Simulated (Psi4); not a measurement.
**Single-point calculation, with input and output: C₄H₁₀S**

- system: C₄H₁₀S
- method: wB97M-V/6-31G*, RKS (Psi4 1.11)

A bond length was changed on purpose from its optimised value.

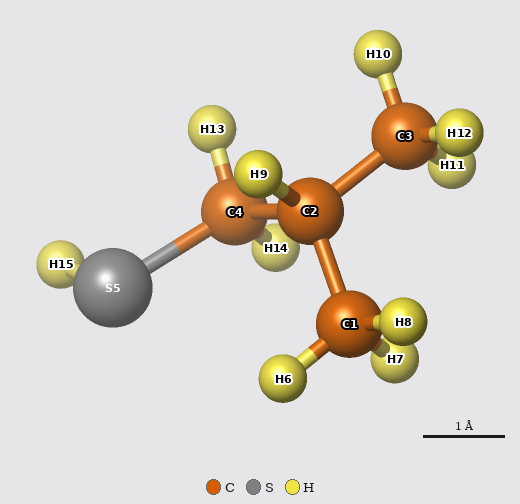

**Figure 1.** The structure as given in the input (ball-and-stick view, seen at an oblique angle; atoms are numbered from 1 in the order of the input). Bond lengths as drawn: C–C 1.52 Å, C–H 1.09 to 1.26 Å, C–S 1.82 Å and H–S 1.34 Å.

**Results in brief**

```csv
quantity,value
outcome,converged
total energy,−556.477557 hartree
basis functions,94
HOMO,−8.80 eV
LUMO,3.16 eV
dipole moment,1.76 D
hardware,"1 thread of Intel Xeon @ 2.50GHz (Skylake/Cascade Lake), 16 GiB of memory available, shared host"
wall time,11 min
peak memory,1 GiB
```

**The input (input.inp)**
```
memory 1600 mb

molecule geom {
  0 1
  C     -1.117604    -0.764949     0.755092
  C      0.170696    -0.113149     0.274792
  C      1.202296    -1.165749    -0.107008
  C     -0.063804     0.818051    -0.908108
  S     -1.140004     2.204251    -0.431808
  H     -1.860604    -0.025849     1.060992
  H     -1.560904    -1.371549    -0.041108
  H     -0.924404    -1.421049     1.606992
  H      0.643000     0.580300     1.217100
  H      2.145896    -0.710149    -0.417508
  H      0.838896    -1.783849    -0.934008
  H      1.410396    -1.829649     0.735292
  H      0.889496     1.220751    -1.255008
  H     -0.526904     0.264051    -1.729408
  H     -1.042604     2.882151    -1.585308
  symmetry c1
}

set {
  basis 6-31G*
  puream true
  e_convergence 1e-09
  d_convergence 1e-08
  scf_type pk
  dft_radial_points 99
  dft_spherical_points 590
}

E = energy('wb97m-v')
```

Launched with:
```bash
psi4 input.inp input.out -n 1
```

**Log**
```
Psi4 1.11 release

   => Loading Basis Set <=

    Name: 6-31G*
    Role: ORBITAL
    Keyword: BASIS

         ---------------------------------------------------------
                                   SCF
                              RKS Reference
                        1 Threads,   1525 MiB Core
         ---------------------------------------------------------

  ==> Geometry <==

    Molecular point group: c1
    Full point group: C1

    Geometry (in Angstrom), charge = 0, multiplicity = 1:

       Center              X                  Y                   Z               Mass
    ------------   -----------------  -----------------  -----------------  -----------------
         C           -0.738516835251    -1.359648733067     0.921455127136    12.000000000000
         C            0.549783164749    -0.707848733067     0.441155127136    12.000000000000
         C            1.581383164749    -1.760448733067     0.059355127136    12.000000000000
         C            0.315283164749     0.223351266933    -0.741744872864    12.000000000000
         S           -0.760916835251     1.609551266933    -0.265444872864    31.972071174400
         H           -1.481516835251    -0.620548733067     1.227355127136     1.007825032230
         H           -1.181816835251    -1.966248733067     0.125255127136     1.007825032230
         H           -0.545316835251    -2.015748733067     1.773355127136     1.007825032230
         H            1.022087164749    -0.014399733067     1.383463127136     1.007825032230
         H            2.524983164749    -1.304848733067    -0.251144872864     1.007825032230
         H            1.217983164749    -2.378548733067    -0.767644872864     1.007825032230
         H            1.789483164749    -2.424348733067     0.901655127136     1.007825032230
         H            1.268583164749     0.626051266933    -1.088644872864     1.007825032230
         H           -0.147816835251    -0.330648733067    -1.563044872864     1.007825032230
         H           -0.663516835251     2.287451266933    -1.418944872864     1.007825032230

  Running in c1 symmetry.

  Rotational constants: A =      0.24754  B =      0.07242  C =      0.06056 [cm^-1]
  Rotational constants: A =   7420.98586  B =   2170.98553  C =   1815.57613 [MHz]
  Nuclear repulsion =  234.894019781845373

  Charge       = 0
  Multiplicity = 1
  Electrons    = 50
  Nalpha       = 25
  Nbeta        = 25

  ==> Algorithm <==

  SCF Algorithm Type is PK.
  DIIS enabled.
  MOM disabled.
  Fractional occupation disabled.
  Guess Type is SAD.
  Energy threshold   = 1.00e-09
  Density threshold  = 1.00e-08
  Integral threshold = 1.00e-12

  ==> Primary Basis <==

  Basis Set: 6-31G*
    Blend: 6-31G*
    Number of shells: 52
    Number of basis functions: 94
    Number of Cartesian functions: 99
    Spherical Harmonics?: true
    Max angular momentum: 2

  ==> DFT Potential <==

   => LibXC <=

    Version 7.1.2

   => Composite Functional: WB97M-V <=

    wB97M-V Hyb-GGA Exchange-Correlation Functional

    Deriv               =              1
    GGA                 =           TRUE
    Meta                =           TRUE

    Exchange Hybrid     =           TRUE
    MP2 Hybrid          =          FALSE

   => Exchange-Correlation Functionals <=

    1.0000   wB97M-V exchange-correlation functional

   => Exact (HF) Exchange <=

    0.8500            HF,LR [omega = 0.3000]
    0.1500               HF

   => LibXC Density Thresholds  <==

    XC_HYB_MGGA_XC_WB97M_V:  1.00E-13

   => VV10 Non-Local Parameters <=

    VV10 B              =     6.0000E+00
    VV10 C              =     1.0000E-02

   => Molecular Quadrature <=

    Radial Scheme          =       TREUTLER
    Pruning Scheme         =           NONE
    Nuclear Scheme         =       TREUTLER

    Blocking Scheme        =         OCTREE
    BS radius alpha        =              1
    Pruning alpha          =              1
    Radial Points          =             99
    Spherical Points       =            590
    Total Points           =         813409
    Total Blocks           =           5623
    Max Points             =            256
    Max Functions          =             92
    Weights Tolerance      =       1.00E-15

  ==> Integral Setup <==

  Using in-core PK algorithm.
   Calculation information:
      Number of atoms:                  15
      Number of AO shells:              52
      Number of primitives:            127
      Number of atomic orbitals:        99
      Number of basis functions:        94

      Integral cutoff                 1.00e-12
      Number of threads:                 1

  Performing in-core PK
  Using 29911035 doubles for integral storage.
  We computed 868279 shell quartets total.
  Whereas there are 950131 unique shell quartets.

  Computing range-separated integrals for PK
  We computed 868279 wK shell quartets total.
  Whereas there are 950131 wK unique shell quartets.

  ==> DiskJK: Disk-Based J/K Matrices <==

    J tasked:                  Yes
    K tasked:                  Yes
    wK tasked:                 Yes
    Omega:               3.000E-01
    Memory [MiB]:              595
    Schwarz Cutoff:          1E-12

  Cached 11.1% of DFT collocation blocks in 0.505 [GiB].

  Minimum eigenvalue in the overlap matrix is 5.0933354471E-03.
  Reciprocal condition number of the overlap matrix is 9.1072448320E-04.
    Using symmetric orthogonalization.

  ==> Pre-Iterations <==

  SCF Guess: Superposition of Atomic Densities via on-the-fly atomic UHF (no occupation information).

   -------------------------
    Irrep   Nso     Nmo
   -------------------------
     A         94      94
   -------------------------
    Total      94      94
   -------------------------

  ==> Iterations <==

                        Total Energy        Delta E     RMS |[F,P]|

   @RKS iter SAD:  -555.78528040916899   -5.55785e+02   0.00000e+00
   @RKS iter   1:  -556.28995305918397   -5.04673e-01   6.01437e-03 DIIS/ADIIS
   @RKS iter   2:  -556.38501903276745   -9.50660e-02   4.47215e-03 DIIS/ADIIS
   @RKS iter   3:  -556.47642080907769   -9.14018e-02   4.30990e-04 DIIS/ADIIS
   @RKS iter   4:  -556.47736596676611   -9.45158e-04   1.83729e-04 DIIS/ADIIS
   @RKS iter   5:  -556.47754859848749   -1.82632e-04   3.93451e-05 DIIS
   @RKS iter   6:  -556.47755658953952   -7.99105e-06   7.98079e-06 DIIS
   @RKS iter   7:  -556.47755699814923   -4.08610e-07   2.50131e-06 DIIS
   @RKS iter   8:  -556.47755703602593   -3.78767e-08   5.66215e-07 DIIS
   @RKS iter   9:  -556.47755703859343   -2.56750e-09   2.23271e-07 DIIS
   @RKS iter  10:  -556.47755703893506   -3.41629e-10   3.20019e-08 DIIS
   @RKS iter  11:  -556.47755703894813   -1.30740e-11   6.83018e-09 DIIS
  Energy and wave function converged.

  ==> Post-Iterations <==

   Electrons on quadrature grid:
      Ntotal   =   49.9999973959 ; deviation = -2.604e-06

    Orbital Energies [Eh]
    ---------------------

    Doubly Occupied:

       1A    -89.167668     2A    -10.377396     3A    -10.377112
       4A    -10.340495     5A    -10.335347     6A     -8.104672
       7A     -6.015142     8A     -6.011700     9A     -6.004998
      10A     -0.946487    11A     -0.870021    12A     -0.804891
      13A     -0.760064    14A     -0.661612    15A     -0.576248
      16A     -0.560612    17A     -0.537631    18A     -0.507064
      19A     -0.487075    20A     -0.474520    21A     -0.444828
      22A     -0.428852    23A     -0.414561    24A     -0.403340
      25A     -0.323354

    Virtual:

      26A      0.116197    27A      0.161841    28A      0.181347
      29A      0.185929    30A      0.223054    31A      0.235143
      32A      0.241405    33A      0.252055    34A      0.261533
      35A      0.281438    36A      0.301092    37A      0.308781
      38A      0.327808    39A      0.344812    40A      0.453123
      41A      0.474515    42A      0.485084    43A      0.497578
      44A      0.601373    45A      0.609996    46A      0.617822
      47A      0.625891    48A      0.662152    49A      0.723841
      50A      0.760540    51A      0.802426    52A      0.810197
      53A      0.833420    54A      0.849840    55A      0.854635
      56A      0.884971    57A      0.921327    58A      0.944926
      59A      0.964640    60A      0.979198    61A      0.992282
      62A      1.011511    63A      1.023232    64A      1.034421
      65A      1.043241    66A      1.054726    67A      1.071935
      68A      1.103350    69A      1.150856    70A      1.200812
      71A      1.254999    72A      1.516328    73A      1.538688
      74A      1.556080    75A      1.580820    76A      1.725608
      77A      1.828060    78A      1.874872    79A      1.883802
      80A      2.003440    81A      2.041129    82A      2.045080
      83A      2.159478    84A      2.166429    85A      2.209759
      86A      2.282589    87A      2.306712    88A      2.318507
      89A      2.333962    90A      2.521905    91A      2.582391
      92A      2.591670    93A      2.782029    94A      2.794255

    Final Occupation by Irrep:
              A
    DOCC [    25 ]
    NA   [    25 ]
    NB   [    25 ]

  @RKS Final Energy:  -556.47755703894813

   => Energetics <=

    Nuclear Repulsion Energy =            234.8940197818453726
    One-Electron Energy =               -1227.7546513765673808
    Two-Electron Energy =                 473.3399727666018180
    DFT Exchange-Correlation Energy =     -37.1511064948387215
    Empirical Dispersion Energy =           0.0000000000000000
    VV10 Nonlocal Energy =                  0.1942082840107733
    Total Energy =                       -556.4775570389481345

Computation Completed

Properties will be evaluated at   0.000000,   0.000000,   0.000000 [a0]

Properties computed using the SCF density matrix

 Multipole Moments:

 ------------------------------------------------------------------------------------
     Multipole            Electronic (a.u.)      Nuclear  (a.u.)        Total (a.u.)
 ------------------------------------------------------------------------------------

 L = 1.  Multiply by 2.5417464519 to convert [e a0] to [Debye]
 Dipole X            :         -3.1615157            3.5452438            0.3837281
 Dipole Y            :          7.2053710           -7.5902506           -0.3848796
 Dipole Z            :         -0.7210373            0.2945409           -0.4264963
 Magnitude           :                                                    0.6908536

 ------------------------------------------------------------------------------------

	total time  =        687 seconds =      11.45 minutes

    Psi4 run time: 0:11:26.60
```

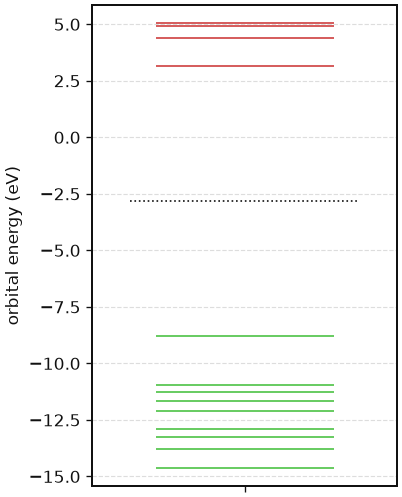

**Figure 2.** Orbital energies near the frontier; the dotted line parts filled from empty levels, and levels within 0.02 eV of each other stand side by side. Highest filled −8.80 eV, lowest empty 3.16 eV, 11.96 eV apart.
